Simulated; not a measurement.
# Fe(100) / 2 layers LiF / Fe(100): current against voltage, part 2 of 3

Wanted: I(V), the biased transmission and the potential profile of Fe(100) / 2 layers LiF / Fe(100).

unnamed code; plane-wave DFT, PBE+D3(BJ), PAW files, collinear spin; relaxation of a short slab with its lowest layers held; PAW set soft_1 (the session's first sound run).

So far. Step 2 (Relaxing the junction's middle): One spacing between layers goes from 2.90 Å at the start to 2.24 Å. The largest force component on a free atom ends at 0.012 eV/Å, under the tolerance of 0.03, after 31 steps.

**3. Current against voltage**

o

This step: plane-wave DFT, PBE, PAW files, collinear spin; density and current solved under bias between two reservoirs (Landauer), middle relaxed in a short slab, bulk layers laid on; PAW set soft_1.

System of this step: Fe(100) / 2 layers LiF / Fe(100). The cell holds 35 atoms: 31 Fe, 2 F and 2 Li. Its edges and angles: a = 2.866 Å, b = 2.866 Å, c = 61.957 Å, α = 90.0°, β = 90.0°, γ = 90.0°. It derives from LiF and Fe. Regions: left lead, 16 atoms (16 Fe); barrier, 4 atoms (2 F and 2 Li); right lead, 15 atoms (15 Fe). Vacuum lies along c.

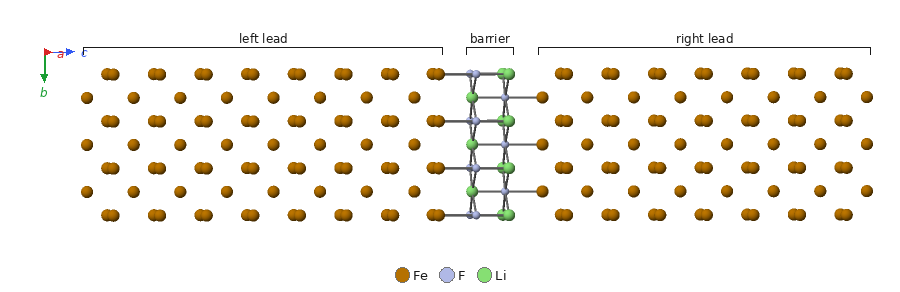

The cell of this step (iron orange, fluorine light blue, lithium green). 1×3×1 cells are drawn. Some periodic images of atoms are drawn too.

File input.yaml:

```yaml
crystal:
  lattice:
    - [2.8665, 0.0, 0.0]
    - [0.0, 2.8665, 0.0]
    - [0.0, 0.0, 61.9573066642]
  atoms:
    - { symbol: Fe, position: [0.5, 0.5, 0.1129810248], spin: 3.0 }
    - { symbol: Fe, position: [0.0, 0.0, 0.1361138896], spin: 3.0 }
    - { symbol: Fe, position: [0.5, 0.5, 0.1592467544], spin: 3.0 }
    - { symbol: Fe, position: [0.0, 0.0, 0.1823796193], spin: 3.0 }
    - { symbol: Fe, position: [0.5, 0.5, 0.2055124841], spin: 3.0 }
    - { symbol: Fe, position: [0.0, 0.0, 0.2286453489], spin: 3.0 }
    - { symbol: Fe, position: [0.5, 0.5, 0.2517782137], spin: 3.0 }
    - { symbol: Fe, position: [0.0, 0.0, 0.2749110786], spin: 3.0 }
    - { symbol: Fe, position: [0.5, 0.5, 0.2980439434], spin: 3.0 }
    - { symbol: Fe, position: [0.0, 0.0, 0.3211768082], spin: 3.0 }
    - { symbol: Fe, position: [0.5, 0.5, 0.344309673], spin: 3.0 }
    - { symbol: Fe, position: [0.0, 0.0, 0.3674425379], spin: 3.0 }
    - { symbol: Fe, position: [0.5, 0.5, 0.3905754027], spin: 3.0 }
    - { symbol: Fe, position: [0.0, 0.0, 0.4137082675], spin: 3.0 }
    - { symbol: Fe, position: [0.5, 0.5, 0.4378886816], spin: 3.0 }
    - { symbol: Fe, position: [0.0, 0.0, 0.4591140928], spin: 3.0 }
    - { symbol: F, position: [0.0, 0.0, 0.4963060853] }
    - { symbol: Li, position: [0.5, 0.5, 0.4952544573] }
    - { symbol: F, position: [0.5, 0.5, 0.5278972661] }
    - { symbol: Li, position: [0.0, 0.0, 0.5288827712] }
    - { symbol: Fe, position: [0.5, 0.5, 0.5650102478], spin: 3.0 }
    - { symbol: Fe, position: [0.0, 0.0, 0.5862917325], spin: 3.0 }
    - { symbol: Fe, position: [0.5, 0.5, 0.6094245973], spin: 3.0 }
    - { symbol: Fe, position: [0.0, 0.0, 0.6325574621], spin: 3.0 }
    - { symbol: Fe, position: [0.5, 0.5, 0.655690327], spin: 3.0 }
    - { symbol: Fe, position: [0.0, 0.0, 0.6788231918], spin: 3.0 }
    - { symbol: Fe, position: [0.5, 0.5, 0.7019560566], spin: 3.0 }
    - { symbol: Fe, position: [0.0, 0.0, 0.7250889214], spin: 3.0 }
    - { symbol: Fe, position: [0.5, 0.5, 0.7482217863], spin: 3.0 }
    - { symbol: Fe, position: [0.0, 0.0, 0.7713546511], spin: 3.0 }
    - { symbol: Fe, position: [0.5, 0.5, 0.7944875159], spin: 3.0 }
    - { symbol: Fe, position: [0.0, 0.0, 0.8176203807], spin: 3.0 }
    - { symbol: Fe, position: [0.5, 0.5, 0.8407532456], spin: 3.0 }
    - { symbol: Fe, position: [0.0, 0.0, 0.8638861104], spin: 3.0 }
    - { symbol: Fe, position: [0.5, 0.5, 0.8870189752], spin: 3.0 }
magnetization:
  spin_polarized: true
kpoints:
  mp_grid: { grid: [7, 7, 1] }
hamiltonian:
  xc: pbe
  pseudopotentials: { kind: paw, paw: { folder: soft_1 } }
scf:
  occupations: { method: fermi_dirac, width: 0.1 }
  max_iter: 80
output:
  current_voltage:
    leads: [[5, 7], [28, 30]]
    bias: [0.25, 0.5, 1.0]
    kmesh: [18, 18]
    de: 0.036
    electrode_ends: [15, 20]
  write_potential: true
  write_density: true
  volumetric_format: npy
  elf: true
```

Command:

```bash
$ dft run input.yaml --threads 4 --pin off --max-ram 15360MiB --backend cpu --events-out ev --progress --plain --runs-dir out
```

Numbers of over 12 decimals in the logs are rounded to 6 here.

Output:

```text
[...]
Crystal: 35 atoms, lattice volume = 509.092 Å³
Basis set: ecut = 420 eV, 9955 PW (Γ)
Bands: 366, of which v1, the nominal top of the filled ones, is band 258 counted from 1 (257 counted from 0)
Symmetry: 8 space group operations
[...]
k-points: 10 of 49
[...]
Starting moments: Σ|m| = 93 μB on 31 of 35 sites
[...]
SCF iter   1: F=—  HF=-140922.558522 eV  |F-HF|=—  |Δ(HF+E_count)|=         —  Δρ=8.18e-2 (↑8.18e-2 ↓5.13e-2)  dr2=1.11e2  dr2_m=1.18e1  M=73.033 μB ∫|m|=74.214 μB  β_m=0.30  ethr=3.10e-3  ⟨swp⟩=6.2  Hψ=28281  notcnv=0  defer=559
[...]
SCF iter  17: F=-140922.474762 eV  HF=-140922.474762 eV  |F-HF|=2.44e-8  |Δ(HF+E_count)|=   1.54e-9  Δρ=8.44e-7 (↑4.83e-7 ↓8.44e-7)  dr2=2.66e-8  dr2_m=8.22e-10  M=73.501 μB ∫|m|=77.171 μB  ethr=8.14e-12  ⟨swp⟩=12.4  Hψ=37633  notcnv=0
SCF 1 converged in 17 iterations: F = -140922.474762 eV  dr2 = 2.66e-8
[...]
bias +0 V, iteration  1: dr2 2.77e-1 eV, mean Fermi level 12.3232 eV
bias +0 V, iteration  2: dr2 1.45e-1 eV, mean Fermi level 12.3256 eV
bias +0 V, iteration  3: dr2 4.08e-3 eV, mean Fermi level 12.3215 eV
bias +0 V, iteration  4: dr2 6.19e-4 eV, mean Fermi level 12.3264 eV
bias +0 V, iteration  5: dr2 1.16e-3 eV, mean Fermi level 12.3253 eV
bias +0 V, iteration  6: dr2 5.96e-4 eV, mean Fermi level 12.3259 eV
bias +0 V, iteration  7: dr2 5.16e-4 eV, mean Fermi level 12.3250 eV
bias +0 V, iteration  8: dr2 4.53e-5 eV, mean Fermi level 12.3263 eV
bias +0 V, iteration  9: dr2 1.60e-4 eV, mean Fermi level 12.3260 eV
bias +0 V, iteration 10: dr2 4.94e-5 eV, mean Fermi level 12.3259 eV
bias +0 V, iteration 11: dr2 1.59e-5 eV, mean Fermi level 12.3259 eV
bias +0 V, iteration 12: dr2 5.01e-6 eV, mean Fermi level 12.3261 eV
bias +0 V, iteration 13: dr2 6.76e-7 eV, mean Fermi level 12.3260 eV
bias +0 V, iteration 14: dr2 5.81e-7 eV, mean Fermi level 12.3260 eV
bias +0 V, iteration 15: dr2 1.10e-6 eV, mean Fermi level 12.3260 eV
bias +0 V, iteration 16: dr2 6.44e-8 eV, mean Fermi level 12.3260 eV
bias +0.25 V, iteration  1: dr2 3.30e2 eV, mean Fermi level 12.3280 eV
bias +0.25 V, iteration  2: dr2 3.95e1 eV, mean Fermi level 12.3192 eV
bias +0.25 V, iteration  3: dr2 2.35e-1 eV, mean Fermi level 12.3219 eV
bias +0.25 V, iteration  4: dr2 6.13e-1 eV, mean Fermi level 12.3259 eV
bias +0.25 V, iteration  5: dr2 1.62e-1 eV, mean Fermi level 12.3166 eV
bias +0.25 V, iteration  6: dr2 1.51e-1 eV, mean Fermi level 12.3265 eV
bias +0.25 V, iteration  7: dr2 4.73e-1 eV, mean Fermi level 12.3166 eV
bias +0.25 V, iteration  8: dr2 1.12e-2 eV, mean Fermi level 12.3243 eV
bias +0.25 V, iteration  9: dr2 2.42e-2 eV, mean Fermi level 12.3223 eV
bias +0.25 V, iteration 10: dr2 1.13e-3 eV, mean Fermi level 12.3234 eV
bias +0.25 V, iteration 11: dr2 1.70e-4 eV, mean Fermi level 12.3231 eV
bias +0.25 V, iteration 12: dr2 3.66e-4 eV, mean Fermi level 12.3232 eV
bias +0.25 V, iteration 13: dr2 1.03e-3 eV, mean Fermi level 12.3227 eV
bias +0.25 V, iteration 14: dr2 4.80e-4 eV, mean Fermi level 12.3236 eV
bias +0.25 V, iteration 15: dr2 1.88e-5 eV, mean Fermi level 12.3232 eV
bias +0.25 V, iteration 16: dr2 1.21e-5 eV, mean Fermi level 12.3230 eV
bias +0.25 V, iteration 17: dr2 7.50e-6 eV, mean Fermi level 12.3231 eV
bias +0.25 V, iteration 18: dr2 3.23e-6 eV, mean Fermi level 12.3230 eV
bias +0.25 V, iteration 19: dr2 6.05e-6 eV, mean Fermi level 12.3230 eV
bias +0.25 V, iteration 20: dr2 1.58e-6 eV, mean Fermi level 12.3231 eV
bias +0.25 V, iteration 21: dr2 3.04e-7 eV, mean Fermi level 12.3230 eV
bias +0.25 V, iteration 22: dr2 7.75e-8 eV, mean Fermi level 12.3230 eV
bias +0.5 V, iteration  1: dr2 6.74e-4 eV, mean Fermi level 12.3201 eV
bias +0.5 V, iteration  2: dr2 2.47e-4 eV, mean Fermi level 12.3201 eV
[...]
bias +0.5 V, iteration 10: dr2 7.07e-7 eV, mean Fermi level 12.3201 eV
bias +0.5 V, iteration 11: dr2 1.71e-7 eV, mean Fermi level 12.3201 eV
bias +0.5 V, iteration 12: dr2 4.64e-8 eV, mean Fermi level 12.3201 eV
bias +1 V, iteration  1: dr2 2.80e-4 eV, mean Fermi level 12.3141 eV
bias +1 V, iteration  2: dr2 8.24e-5 eV, mean Fermi level 12.3139 eV
bias +1 V, iteration  3: dr2 2.20e-5 eV, mean Fermi level 12.3140 eV
bias +1 V, iteration  4: dr2 6.82e-6 eV, mean Fermi level 12.3138 eV
bias +1 V, iteration  5: dr2 2.05e-5 eV, mean Fermi level 12.3139 eV
bias +1 V, iteration  6: dr2 2.86e-6 eV, mean Fermi level 12.3138 eV
bias +1 V, iteration  7: dr2 2.39e-7 eV, mean Fermi level 12.3138 eV
bias +1 V, iteration  8: dr2 6.94e-7 eV, mean Fermi level 12.3138 eV
bias +1 V, iteration  9: dr2 7.04e-8 eV, mean Fermi level 12.3138 eV
transmission: 396 of 3960 steps passed
transmission: 792 of 3960 steps passed
[...]
transmission: 4400 of 4400 steps passed
[...]
SCF converged after 17 iterations
Magnetization: 73.5008 μB (294.7504 up, 221.2496 down)
Absolute magnetization: 77.1742 μB (∫|ρ↑−ρ↓|, with the PAW one-centre terms)
[...]
Per-site moments (μB) at R_I (Å): [(2.983640, 1.024016), (2.415108, 1.024016), (2.413825, 1.024016), (2.291726, 1.024016), (2.298312, 1.024016), (2.274296, 1.024016), (2.280373, 1.024016), (2.269263, 1.024016), (2.275313, 1.024016), (2.273861, 1.024016), (2.277941, 1.024016), (2.294438, 1.024016), (2.299582, 1.024016), (2.490037, 1.024016), (2.363163, 0.996665), (2.843336, 0.950530), (0.025253, 0.832575), (-0.0016151 [...]
Free energy (F): -140922.474762 eV
[...]
Internal energy: -140921.394247 eV  (E = F + TS)
E sigma→0 (E₀):  -140921.934504 eV
Entropy (-TS):   -1.080515 eV (-30.872 meV/atom)
Fermi energy:    12.319603 eV
[...]
--- Band table (eV; the first three rows and the last of 20) ---
  k-point 0 ↑: bands = [... 254 lower, 11.0950, 11.1506, 11.2008, 11.2040, 11.2142, 11.2142, 11.2275, 11.2578, ... 104 higher]
  k-point 1 ↑: bands = [... 254 lower, 11.0789, 11.0796, 11.1197, 11.1384, 11.1674, 11.1767, 11.2129, 11.2646, ... 104 higher]
  k-point 2 ↑: bands = [... 254 lower, 11.0981, 11.1025, 11.1075, 11.1471, 11.1553, 11.1735, 11.1747, 11.1980, ... 104 higher]
  k-point 9 ↓: bands = [... 254 lower, 14.2522, 14.2531, 14.2565, 14.2568, 14.2670, 14.2678, 14.2717, 14.2800, ... 104 higher]
--- Current–voltage curve ---
  leads      : [5, 7] from 7.00 to 25.63 and [28, 30] from 36.33 to 54.96 Å, reservoirs outside 18.86 and 43.10
  electrodes : end at 28.45 and 35.01 Å
  density    : 388 bands, filled at a thermal energy of 1.000e-1 eV; current at 300 K
  bias (V)   current (A)   every other point   every other energy   edges, levels   drop (V)   electrons moved   misfit (meV)   iterations
        +0      0.0000e0            0.0000e0             0.0000e0        0.0000e0     +0.000            0.00e0           45.5   16
     +0.25     4.0837e-8           3.9018e-8            4.1109e-8       2.8463e-9     +0.250           2.27e-3           45.6   22
      +0.5     9.4393e-8           7.5875e-8            9.4046e-8       2.1642e-9     +0.499           4.53e-3           45.7   12
        +1     1.9977e-7           2.0631e-7            1.9953e-7       1.7533e-8     +0.998           9.09e-3           45.7   9
  At 0 V the conductance is 5.1157e-7 S, 6.2259e12 S/m².
```

Elapsed: 85 min, on 4 threads of Arm Neoverse V1, shared host; peak memory 6.8 GiB.

Numbers from this step:

```yaml
free_energy: -140922.4748 eV
energy_at_zero_smearing: -140921.9345 eV
fermi_energy: 12.32 eV
total_moment: 73.50 μB
absolute_magnetization: 77.17 μB
conductance_at_0_v: 6.23e12 S/m²
conductance_at_0_v_per_cell: 0.006603 G₀
current_at_0p25_v: 4.08e-8 A
voltage_drop_at_0p25_v: 0.2497 V
current_at_0p5_v: 9.44e-8 A
voltage_drop_at_0p5_v: 0.4990 V
current_at_1_v: 2.00e-7 A
voltage_drop_at_1_v: 0.9979 V
cell_area: 8.217 Å²
i_v_at_the_lowest_positive_bias_per_cell: 0.002108 G₀
```

Cell area 8.217 Å². Current through one cell against bias:

| bias (V) | I (nA) | current ampere up (nA) | current_ampere down (nA) |
| --- | --- | --- | --- |
| 0.000 | 0 | 0 | 0 |
| 0.250 | 40.8 | 29.7 | 11.1 |
| 0.500 | 94.4 | 61.8 | 32.6 |
| 1.000 | 200 | 169 | 31.2 |

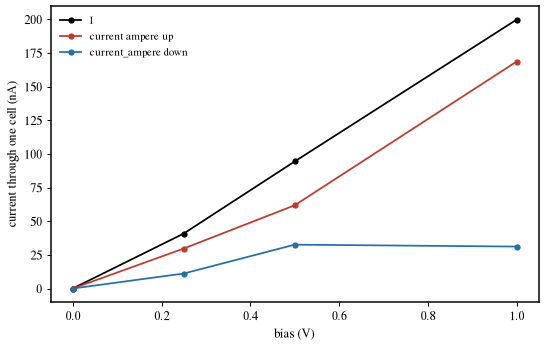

Current through one cell against bias.

Curves for up to five of the biases; the window between the two Fermi levels is ±V/2. Table of transmission per spin, zone mean, spin up by energy, zero at the mean Fermi level; read off at these points:

| energy (eV) | 0 V | 0.25 V | 0.5 V | 1 V |
| --- | --- | --- | --- | --- |
| -0.76 | - | - | - | 0.0213 |
| -0.60 | - | - | - | 0.00513 |
| -0.47 | - | - | 0.00547 | 0.00869 |
| -0.40 | - | - | 0.00476 | 0.00677 |
| -0.20 | 0.00372 | 0.00358 | 0.00337 | 0.00518 |
| -0.04 | 0.00309 | 0.00307 | 0.00369 | 0.00369 |
| 0.00 | 0.00302 | 0.00288 | 0.00296 | 0.00348 |
| 0.04 | 0.00299 | 0.00288 | 0.00320 | 0.00324 |
| 0.20 | 0.00347 | 0.00291 | 0.00306 | 0.00418 |
| 0.36 | - | 0.00299 | 0.00299 | 0.00329 |
| 0.40 | - | - | 0.00284 | 0.00318 |
| 0.60 | - | - | - | 0.00307 |

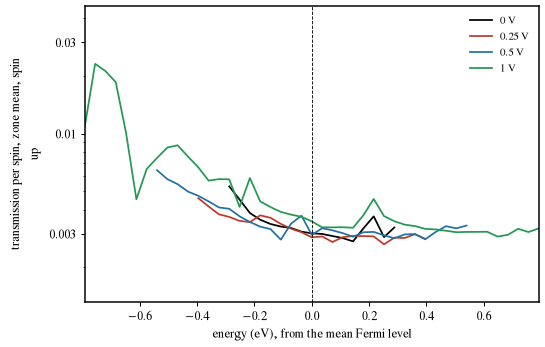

Transmission per spin, zone mean, spin up, plotted against energy.

Curves for up to five of the biases; the window between the two Fermi levels is ±V/2. The transmission per spin, zone mean, spin down by energy, zero at the mean Fermi level; read off at these points:

| energy (eV) | 0 V | 0.25 V | 0.5 V | 1 V |
| --- | --- | --- | --- | --- |
| -0.60 | - | - | - | 0.00100 |
| -0.43 | - | - | 0.00807 | 0.00932 |
| -0.40 | - | - | 0.00623 | 0.00182 |
| -0.25 | 0.00301 | 0.00227 | 0.0158 | 7.5e-4 |
| -0.20 | 0.00314 | 0.00175 | 0.00372 | 5.8e-4 |
| -0.07 | 0.00245 | 0.00713 | 4.4e-4 | 2.4e-4 |
| 0.00 | 0.0183 | 0.00112 | 2.6e-4 | 2.4e-4 |
| 0.07 | 0.0271 | 4.0e-4 | 2.3e-4 | 1.3e-4 |
| 0.20 | 2.1e-4 | 3.7e-4 | 9.8e-5 | 1.5e-4 |
| 0.40 | - | - | 6.7e-5 | 1.2e-4 |
| 0.60 | - | - | - | 7.3e-4 |

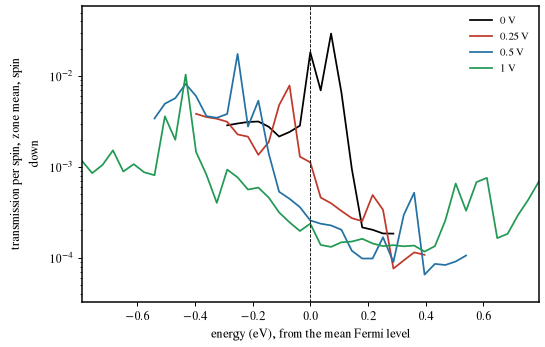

Transmission per spin, zone mean, spin down, plotted against energy.

Table of open channels of the leads at 0 V, zone mean by energy, zero at the Fermi level:

| energy (eV) | channels left up | channels_left down | channels right up | channels_right down |
| --- | --- | --- | --- | --- |
| -0.288 | 2.19 | 1.19 | 2.19 | 1.23 |
| -0.252 | 2.20 | 1.13 | 2.20 | 1.14 |
| -0.216 | 2.17 | 1.12 | 2.17 | 1.10 |
| -0.180 | 2.20 | 1.04 | 2.20 | 1.06 |
| -0.144 | 2.18 | 1.03 | 2.18 | 1.03 |
| -0.108 | 2.10 | 0.994 | 2.10 | 0.981 |
| -0.072 | 2.07 | 0.969 | 2.06 | 0.981 |
| -0.036 | 2.07 | 0.858 | 2.06 | 0.870 |
| 0.000 | 1.93 | 0.883 | 1.93 | 0.870 |
| 0.036 | 1.91 | 0.870 | 1.91 | 0.870 |
| 0.072 | 1.76 | 0.815 | 1.76 | 0.815 |
| 0.108 | 1.54 | 0.796 | 1.54 | 0.821 |
| 0.144 | 1.44 | 0.846 | 1.44 | 0.821 |
| 0.180 | 1.23 | 0.883 | 1.23 | 0.883 |
| 0.216 | 1.21 | 0.907 | 1.21 | 0.907 |
| 0.252 | 1.13 | 0.858 | 1.13 | 0.858 |
| 0.288 | 1.10 | 0.895 | 1.10 | 0.895 |

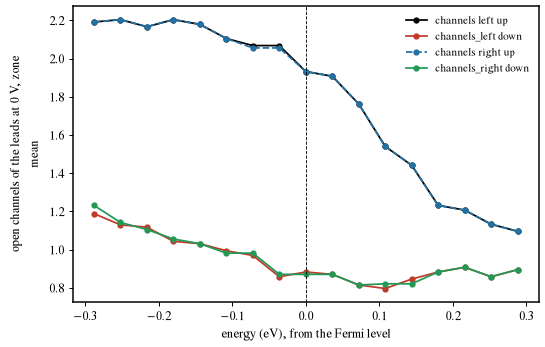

Open channels of the leads at 0 V, zone mean against energy.

Table of Hartree potential energy less that at 0 V, planar mean by z:

| z (Å) | 0.25 V (eV) | 0.5 V (eV) | 1 V (eV) |
| --- | --- | --- | --- |
| 0 | -0.00296 | -0.00576 | -0.0109 |
| 5 | 0.112 | 0.225 | 0.449 |
| 10 | 0.122 | 0.244 | 0.488 |
| 15 | 0.122 | 0.244 | 0.487 |
| 20 | 0.122 | 0.243 | 0.486 |
| 25 | 0.122 | 0.243 | 0.485 |
| 30 | 0.0841 | 0.168 | 0.337 |
| 35 | -0.129 | -0.257 | -0.516 |
| 40 | -0.128 | -0.256 | -0.512 |
| 45 | -0.128 | -0.256 | -0.511 |
| 50 | -0.128 | -0.256 | -0.512 |
| 55 | -0.128 | -0.256 | -0.513 |
| 60 | -0.0498 | -0.0995 | -0.198 |

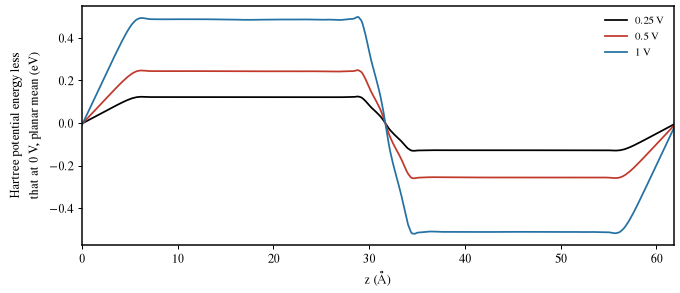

Hartree potential energy less that at 0 V, planar mean, plotted against z.

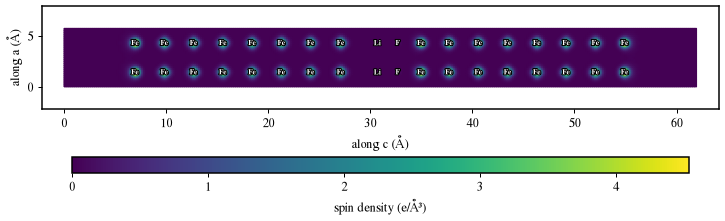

Spin density in the ca plane at fractional y = 0.500, with atoms of Fe and Li and F within 0.2 Å of it.

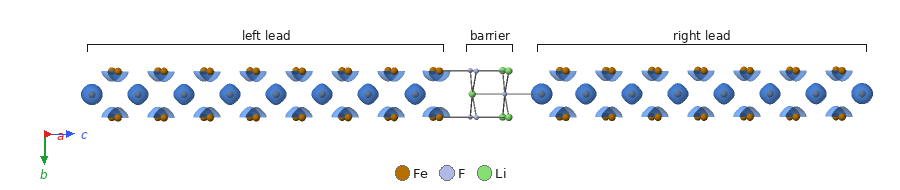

Surface of spin density = 0.68 e/Å³, which holds about 70 % of the integral of its size.

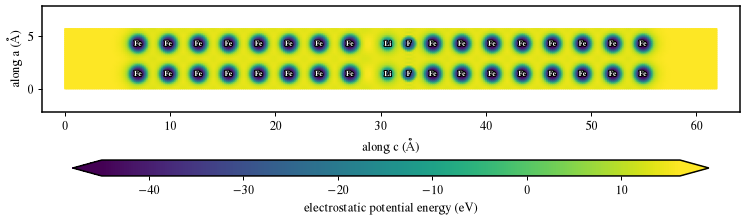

Electrostatic potential energy in the ca plane at fractional y = 0.500, with atoms of Fe and Li and F within 0.2 Å of it. With pseudopotentials it is smooth inside the atoms' cores, unlike the true potential.

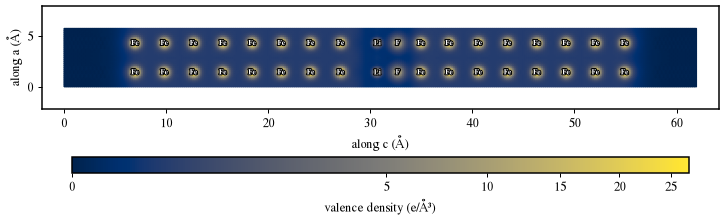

Valence density in the ca plane at fractional y = 0.500, with atoms of Fe and Li and F within 0.2 Å of it. It is the smooth field of the valence electrons, not physical close to the nuclei. The colour scale is stretched toward low values.

The biased cycles converged, and the potential of a lead differs from one period to the next by at most 46 meV, within some hundredths of an eV as wanted.

By hand: at 1 V the transmission averages 0.00258 per spin between −V/2 and V/2, so I ≈ G0 T V = 7.748×10⁻⁵ S × 0.00258 × 1 V = 2.0e-7 A, against 2.0e-7 A from the program's sum.

**4. Slope of the curve**

e

This step: plane-wave DFT, PBE, PAW files, collinear spin; density and current solved under bias between two reservoirs (Landauer), differences of the sweep; PAW set soft_1.

Table of dI/dV by differences by bias:

| bias (V) | dI/dV by differences (G0 a cell) |
| --- | --- |
| 0.125 | 0.00211 |
| 0.375 | 0.00276 |
| 0.750 | 0.00272 |

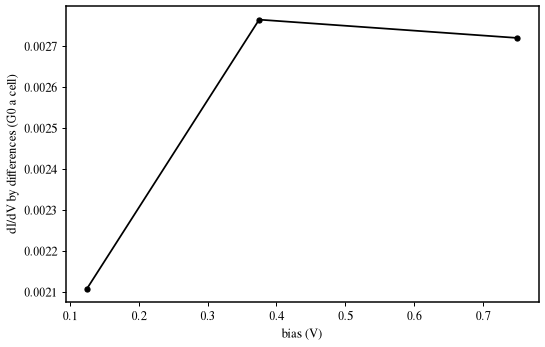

dI/dV by differences against bias.

[end of part 2 of 3]

[Logs are printed without paths, hosts, clocks, repeated set-up lines and the standing remarks that a program may print on its own settings, such as how far it seeks lower states.]

[Hosts, paths, dates, database ids (printed as entryN), source tags and the programs' standing remarks are cut or masked in the printed files.]
